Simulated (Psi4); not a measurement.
**Single-point calculation of GeBH₃Cl₂ (part 1 of 2)**

GeBH₃Cl₂, computed with B3LYP/def2-SVP, UKS, dispersion D3(BJ) (Psi4 1.11).

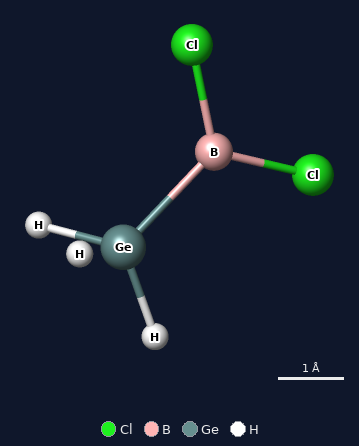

The structure as given in the input (ball-and-stick view, seen at a tilt). Sticks mark near contacts.

### Key numbers

| quantity | value |
| --- | --- |
| outcome | converged |
| total energy | −3023.514985 hartree |
| dispersion energy | −0.012776 hartree |
| basis functions | 97 |
| ⟨S²⟩ | 0.858 |
| HOMO | −6.28 eV |
| LUMO | −3.62 eV |
| dipole moment | 0.43 D |
| hardware | 1 thread of AMD EPYC (Zen 3), 128 GiB of memory available, shared host |
| wall time | 25 s |
| peak memory | 0.55 GiB |

### Notes

Further notes kept with the run: spin contaminated. ⟨S²⟩ is 0.86 against 0.00 for a pure state: the solution is spin-contaminated.

### Input (bcl2geh3.inp)
```
memory 1600 mb

molecule system {
  0 1
  Cl
  B 1 r2
  Cl 2 r3 1 a3
  Ge 2 r4 1 a4 3 d4
  H 4 r5 2 a5 1 d5
  H 4 r6 2 a6 1 d6
  H 4 r7 6 a7 2 d7

  r2 = 1.741357
  r3 = 1.743089
  a3 = 118.50212
  r4 = 2.067764
  a4 = 121.70018
  d4 = 179.96835
  r5 = 3.3829
  a5 = 109.37174
  d5 = 121.41286
  r6 = 1.537748
  a6 = 109.32071
  d6 = -120.64757
  r7 = 1.535156
  a7 = 109.18964
  d7 = -122.55809
  units angstrom
  symmetry c1
}

set basis def2-SVP
set reference uks
set guess_mix true

set reference uhf
set stability_analysis follow
set max_attempts 5
energy('scf')
set reference uks
set stability_analysis none
set guess read
set guess_mix false

energy('b3lyp-d3bj')
print_variables()
```

Command:
```bash
psi4 bcl2geh3.inp bcl2geh3.out -n 1
```

### What the program printed
```
Psi4 1.11 release

   => Loading Basis Set <=

    Name: DEF2-SVP
    Role: ORBITAL
    Keyword: BASIS

         ---------------------------------------------------------
                                   SCF
                              UHF Reference
                        1 Threads,   1525 MiB Core
         ---------------------------------------------------------

  ==> Geometry <==

    Molecular point group: c1
    Full point group: C1

    Geometry (in Angstrom), charge = 0, multiplicity = 1:

       Center              X                  Y                   Z               Mass
    ------------   -----------------  -----------------  -----------------  -----------------
         CL           0.008994138338    -0.526755248165    -2.082106120658    34.968852682000
         B            0.008994138338    -0.526755248165    -0.340749120658    11.009305360000
         CL           0.008994138338    -2.058580914377     0.491037745224    34.968852682000
         GE           0.009965954996     1.232517652778     0.745807769375    73.921177761000
         H           -2.713622267529     1.314661540033     2.750634940457     1.007825032230
         H            1.258437244041     1.275987635147     1.642523283106     1.007825032230
         H            0.001813955575     2.466074076220    -0.167962464014     1.007825032230

  Running in c1 symmetry.

  Rotational constants: A =      0.09858  B =      0.04923  C =      0.03401 [cm^-1]
  Rotational constants: A =   2955.24577  B =   1475.75133  C =   1019.54161 [MHz]
  Nuclear repulsion =  359.539466094194154

  Charge       = 0
  Multiplicity = 1
  Electrons    = 74
  Nalpha       = 37
  Nbeta        = 37

  ==> Algorithm <==

  SCF Algorithm Type is DF.
  DIIS enabled.
  MOM disabled.
  Fractional occupation disabled.
  Guess Type is SAD.
  Energy threshold   = 1.00e-06
  Density threshold  = 1.00e-06
  Integral threshold = 1.00e-12

  ==> Primary Basis <==

  Basis Set: DEF2-SVP
    Blend: DEF2-SVP
    Number of shells: 43
    Number of basis functions: 97
    Number of Cartesian functions: 103
    Spherical Harmonics?: true
    Max angular momentum: 2

   => Loading Basis Set <=

    Name: (DEF2-SVP AUX)
    Role: JKFIT
    Keyword: DF_BASIS_SCF

  ==> Integral Setup <==

  DFHelper Memory: AOs need 0.048 GiB; user supplied 1.118 GiB.
  SCF_SUBTYPE=INCORE selected. In-core MEM_DF algorithm will be used.
  Using in-core AOs.

  ==> MemDFJK: Density-Fitted J/K Matrices <==

    J tasked:                   Yes
    K tasked:                   Yes
    wK tasked:                   No
    Memory [MiB]:              1144
    Algorithm:                 Core
    Schwarz Cutoff:           1E-12
    Mask sparsity (%):       7.5672
    Fitting Condition:        1E-10

   => Auxiliary Basis Set <=

  Basis Set: (DEF2-SVP AUX)
    Blend: DEF2-UNIVERSAL-JKFIT
    Number of shells: 179
    Number of basis functions: 651
    Number of Cartesian functions: 830
    Spherical Harmonics?: true
    Max angular momentum: 5

  Minimum eigenvalue in the overlap matrix is 4.8369194242E-03.
  Reciprocal condition number of the overlap matrix is 1.1634316521E-03.
    Using symmetric orthogonalization.

  ==> Pre-Iterations <==

  SCF Guess: Superposition of Atomic Densities via on-the-fly atomic UHF (no occupation information).

   -------------------------
    Irrep   Nso     Nmo
   -------------------------
     A         97      97
   -------------------------
    Total      97      97
   -------------------------

  ==> Iterations <==

                           Total Energy        Delta E     RMS |[F,P]|

   @DF-UHF iter SAD: -3015.81405921200530   -3.01581e+03   0.00000e+00
  Mixing beta HOMO/LUMO orbitals (37,38)
   @DF-UHF iter   1: -3018.50599503692411   -2.69194e+00   2.24961e-02 ADIIS/DIIS
   @DF-UHF iter   2: -3018.79954188874308   -2.93547e-01   2.30493e-02 ADIIS/DIIS
   @DF-UHF iter   3: -3019.28433492673139   -4.84793e-01   1.46884e-02 ADIIS/DIIS
   @DF-UHF iter   4: -3020.02182364995588   -7.37489e-01   2.47909e-03 ADIIS/DIIS
   @DF-UHF iter   5: -3020.08656665046283   -6.47430e-02   9.99363e-04 ADIIS/DIIS
   @DF-UHF iter   6: -3020.10000112458738   -1.34345e-02   3.40405e-04 ADIIS/DIIS
   @DF-UHF iter   7: -3020.10589363809004   -5.89251e-03   3.66040e-04 ADIIS/DIIS
   @DF-UHF iter   8: -3020.10767389295097   -1.78025e-03   4.00075e-04 ADIIS/DIIS
   @DF-UHF iter   9: -3020.10237912113507    5.29477e-03   1.91497e-04 ADIIS/DIIS
   @DF-UHF iter  10: -3020.10370641629288   -1.32730e-03   8.61381e-05 DIIS
   @DF-UHF iter  11: -3020.10391882444492   -2.12408e-04   3.07887e-05 DIIS
   @DF-UHF iter  12: -3020.10395506351324   -3.62391e-05   1.22658e-05 DIIS
   @DF-UHF iter  13: -3020.10396039087937   -5.32737e-06   4.99071e-06 DIIS
   @DF-UHF iter  14: -3020.10396082779698   -4.36918e-07   2.06743e-06 DIIS
   @DF-UHF iter  15: -3020.10396092897872   -1.01182e-07   1.03463e-06 DIIS
   @DF-UHF iter  16: -3020.10396096057957   -3.16008e-08   4.27050e-07 DIIS
  Energy and wave function converged.

    Negative totally symmetric eigenvalue detected: -0.202968
    Wavefunction unstable!
    Lowest UHF->UHF stability eigenvalues:
       A -0.202968

    Rotating orbitals by 0.5 * pi / 2 radians along unstable eigenvector.
    Running SCF again with the rotated orbitals.
   @DF-UHF iter  17: -3020.05439772399041   -3.02005e+03   2.21259e-03 ADIIS/DIIS
   @DF-UHF iter  18: -3020.17112660152679   -1.16729e-01   9.55635e-04 ADIIS/DIIS
   @DF-UHF iter  19: -3020.18683816223847   -1.57116e-02   4.61038e-04 ADIIS/DIIS
   @DF-UHF iter  20: -3020.18863079390985   -1.79263e-03   8.99311e-05 DIIS
   @DF-UHF iter  21: -3020.18879705101608   -1.66257e-04   2.62916e-05 DIIS
   @DF-UHF iter  22: -3020.18881308486561   -1.60338e-05   8.42703e-06 DIIS
   @DF-UHF iter  23: -3020.18881470278029   -1.61791e-06   3.31600e-06 DIIS
   @DF-UHF iter  24: -3020.18881490491822   -2.02138e-07   1.42599e-06 DIIS
   @DF-UHF iter  25: -3020.18881495265987   -4.77417e-08   7.51475e-07 DIIS
    Wavefunction stable under totally symmetric rotations.
    Lowest totally symmetric eigenvalue: 0.122026
    Lowest UHF->UHF stability eigenvalues:
       A 0.122026

    Stability analysis over.

  ==> Post-Iterations <==

   @Spin Contamination Metric:   9.684669845E-01
   @S^2 Expected:                0.000000000E+00
   @S^2 Observed:                9.684669845E-01
   @S   Expected:                0.000000000E+00
   @S   Observed:                0.000000000E+00

    Orbital Energies [Eh]
    ---------------------

    Alpha Occupied:

       1A   -405.203814     2A   -104.809652     3A   -104.808605
       4A    -52.133162     5A    -46.233884     6A    -46.233823
       7A    -46.233429     8A    -10.574096     9A    -10.573114
      10A     -8.048581    11A     -8.047697    12A     -8.046390
      13A     -8.045620    14A     -8.045234    15A     -8.044878
      16A     -7.725190    17A     -7.186837    18A     -5.165502
      19A     -5.165215    20A     -5.162046    21A     -1.639216
      22A     -1.638808    23A     -1.637389    24A     -1.635812
      25A     -1.635164    26A     -1.148383    27A     -1.104387
      28A     -0.721741    29A     -0.651509    30A     -0.581235
      31A     -0.541030    32A     -0.522370    33A     -0.499254
      34A     -0.477735    35A     -0.469822    36A     -0.455480
      37A     -0.409648

    Alpha Virtual:

      38A      0.015586    39A      0.098428    40A      0.185483
      41A      0.195393    42A      0.217074    43A      0.247571
      44A      0.303082    45A      0.323357    46A      0.362535
      47A      0.419598    48A      0.444813    49A      0.472847
      50A      0.489049    51A      0.533297    52A      0.567525
      53A      0.593765    54A      0.619718    55A      0.653668
      56A      0.673007    57A      0.685437    58A      0.767536
      59A      0.824115    60A      0.836966    61A      0.871271
      62A      0.907401    63A      0.964231    64A      0.983537
      65A      1.011629    66A      1.017080    67A      1.024528
      68A      1.028644    69A      1.062225    70A      1.092290
      71A      1.122980    72A      1.142667    73A      1.152826
      74A      1.259466    75A      1.304905    76A      1.361492
      77A      1.484550    78A      1.494974    79A      1.588412
      80A      1.598236    81A      1.598690    82A      1.638998
      83A      1.673699    84A      1.697333    85A      1.709414
      86A      1.795835    87A      1.833813    88A      1.862153
      89A      1.981157    90A      2.011394    91A      2.155758
      92A      2.199063    93A      2.813469    94A      2.863831
      95A      2.902117    96A      3.021132    97A      3.087108

    Beta Occupied:

       1A   -405.206208     2A   -104.809915     3A   -104.808643
       4A    -52.134123     5A    -46.237041     6A    -46.234068
       7A    -46.233982     8A    -10.574388     9A    -10.573146
      10A     -8.048995    11A     -8.047603    12A     -8.046805
      13A     -8.046073    14A     -8.045589    15A     -8.044832
      16A     -7.726069    17A     -7.191717    18A     -5.173748
      19A     -5.166371    20A     -5.165895    21A     -1.641596
      22A     -1.641028    23A     -1.640569    24A     -1.637007
      25A     -1.636151    26A     -1.149639    27A     -1.105516
      28A     -0.760184    29A     -0.662628    30A     -0.582912
      31A     -0.545152    32A     -0.526845    33A     -0.484174
      34A     -0.471962    35A     -0.457358    36A     -0.419880
      37A     -0.335297

    Beta Virtual:

      38A      0.057855    39A      0.081169    40A      0.160869
      41A      0.177461    42A      0.203802    43A      0.239945
      44A      0.286602    45A      0.316012    46A      0.355899
      47A      0.417215    48A      0.439584    49A      0.463140
      50A      0.482905    51A      0.501377    52A      0.558899
      53A      0.564423    54A      0.618472    55A      0.638904
      56A      0.653642    57A      0.737342    58A      0.803709
      59A      0.821722    60A      0.834229    61A      0.869138
      62A      0.902265    63A      0.962855    64A      0.980954
      65A      1.008361    66A      1.015657    67A      1.023454
      68A      1.026486    69A      1.058223    70A      1.088516
      71A      1.117763    72A      1.137634    73A      1.150433
      74A      1.256864    75A      1.304481    76A      1.360049
      77A      1.480735    78A      1.494603    79A      1.586389
      80A      1.671592    81A      1.690328    82A      1.704058
      83A      1.727004    84A      1.730233    85A      1.761412
      86A      1.791800    87A      1.831674    88A      1.859855
      89A      1.978032    90A      2.007695    91A      2.151528
      92A      2.192886    93A      2.800409    94A      2.848065
      95A      2.887797    96A      3.013722    97A      3.081704

    Final Occupation by Irrep:
              A
    DOCC [    37 ]
    SOCC [     0 ]
    NA   [    37 ]
    NB   [    37 ]

  @DF-UHF Final Energy: -3020.18881495265987

   => Energetics <=

    Nuclear Repulsion Energy =            359.5394660941941538
    One-Electron Energy =               -4916.9876327195051999
    Two-Electron Energy =                1537.2593516726512917
    Total Energy =                      -3020.1888149526603229

  UHF NO Occupations:
  HONO-2 :   35  A 1.9993472
  HONO-1 :   36  A 1.9958770
  HONO-0 :   37  A 1.2048143
  LUNO+0 :   38  A 0.7951857
  LUNO+1 :   39  A 0.0041230
  LUNO+2 :   40  A 0.0006528
  LUNO+3 :   41  A 0.0003005

Computation Completed

Properties will be evaluated at   0.000000,   0.000000,   0.000000 [a0]

Properties computed using the SCF density matrix

 Multipole Moments:

 ------------------------------------------------------------------------------------
     Multipole            Electronic (a.u.)      Nuclear  (a.u.)        Total (a.u.)
 ------------------------------------------------------------------------------------

 L = 1.  Multiply by 2.5417464519 to convert [e a0] to [Debye]
 Dipole X            :          1.4521589           -1.4809578           -0.0287989
 Dipole Y            :          4.1579496           -3.9442418            0.2137078
 Dipole Z            :          1.3847894           -1.2488512            0.1359382
 Magnitude           :                                                    0.2549110

 ------------------------------------------------------------------------------------

	total time  =         12 seconds =       0.20 minutes

   => Loading Basis Set <=

    Name: DEF2-SVP
    Role: ORBITAL
    Keyword: BASIS

   => B3LYP-D3(BJ): Empirical Dispersion <=

        s6 =       1.000000
        s8 =       1.988900
        a1 =       0.398100
        a2 =       4.421100

         ---------------------------------------------------------
                                   SCF
                              UKS Reference
                        1 Threads,   1525 MiB Core
         ---------------------------------------------------------

  ==> Geometry <==

    Molecular point group: c1
    Full point group: C1

    Geometry (in Angstrom), charge = 0, multiplicity = 1:
```
